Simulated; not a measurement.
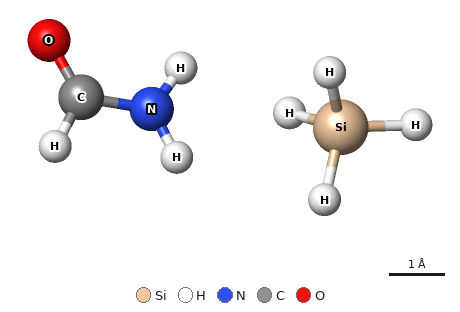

This is the input geometry for a relaxation of CH7NOSi (coarse preliminary run). Style: ball-and-stick. Shown from a free direction.

Method: RKS PBE-D4/def2-SVP.

Input file:
```yaml
crystal:
  periodic: [false, false, false]
  atoms:
    - {symbol: Si, position_ang: [0.006700, -0.079600, -2.389800]}
    - {symbol: H, position_ang: [1.126900, -0.749500, -1.729000]}
    - {symbol: H, position_ang: [0.197900, -0.088500, -3.835000]}
    - {symbol: H, position_ang: [-0.086100, 1.294000, -1.896400]}
    - {symbol: H, position_ang: [-1.228000, -0.785700, -2.042900]}
    - {symbol: N, position_ang: [-0.026500, -0.025200, 1.304900]}
    - {symbol: C, position_ang: [0.021400, 0.157800, 2.636900]}
    - {symbol: O, position_ang: [0.901700, 0.729900, 3.222000]}
    - {symbol: H, position_ang: [0.718000, 0.339300, 0.731900]}
    - {symbol: H, position_ang: [-0.780400, -0.504400, 0.847500]}
    - {symbol: H, position_ang: [-0.851600, -0.288100, 3.149800]}
basis:
  gaussian: {orbitals: def2-SVP}
hamiltonian: {xc: pbe, dispersion: d4}
relax: {f_tol: 0.03, max_steps: 250}
```

Launched with:
```bash
dft run in.yaml --threads 4 --pin off --events-out ev --progress --plain --max-ram 9574MiB
```

Predict the outcome.

Answer. H11 moves most after the best rigid fit: 1.49 Å. By element the largest moves are H 1.49 Å, O 1.36 Å, C 0.88 Å, N 0.74 Å, Si 0.51 Å. Among the contacts that change: Si1–H2 1.463 → 1.504 Å, N6–C7 1.345 → 1.369 Å, C7–H11 1.106 → 1.130 Å, C7–O8 1.202 → 1.219 Å. The energy falls by 0.186 eV in 24 accepted moves (26 points after the start). Largest force component: 1.2 eV/Å at the start, 0.019 eV/Å at the end. The line search rejected the trial steps at points 10, 21 of the run, counted from 0. Cost: 19 s on 4 threads of Intel Xeon Platinum 8488C, on a shared host.

Step by step:

```csv
step,"E − E(0), eV","largest force component, eV/Å",note
0,0.0000,1.2451,
1,-0.1027,0.2271,
2,-0.1098,0.2077,
3,-0.1181,0.1405,
4,-0.1230,0.1743,
5,-0.1242,0.5603,
6,-0.1365,0.1312,
7,-0.1390,0.3965,
8,-0.1470,0.2291,
9,-0.1531,0.1947,
10,-0.1515,0.1800,rejected
11,-0.1576,0.0836,
12,-0.1581,0.3060,
13,-0.1643,0.2612,
14,-0.1683,0.1837,
15,-0.1719,0.1116,
16,-0.1755,0.1298,
17,-0.1769,0.3254,
18,-0.1794,0.2012,
19,-0.1811,0.0788,
20,-0.1832,0.0685,
21,-0.1777,0.4856,rejected
22,-0.1845,0.1493,
23,-0.1851,0.1146,
24,-0.1856,0.0615,
25,-0.1859,0.0317,
26,-0.1860,0.0190,
```

The structure at the end:

```xyz
11

Si   -0.0710    0.1155   -1.9256
H     1.1469   -0.7524   -1.7686
H    -0.2402    0.4556   -3.3812
H     0.0828    1.3738   -1.1231
H    -1.2841   -0.6456   -1.4653
N     0.3347   -0.6708    1.3332
C    -0.1962    0.4813    1.8477
O     0.4451    1.4661    2.1705
H     1.3500   -0.7534    1.2442
H    -0.2467   -1.4866    1.1408
H    -1.3214    0.4167    1.9273
```

After the run, drawn alike:

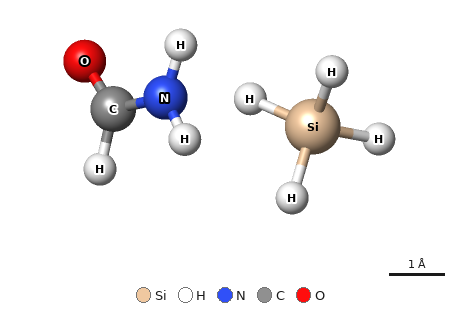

Limits of the set-up: the start holds two separate molecules, 2.7 Å apart at their closest, whose relative position is a soft coordinate.
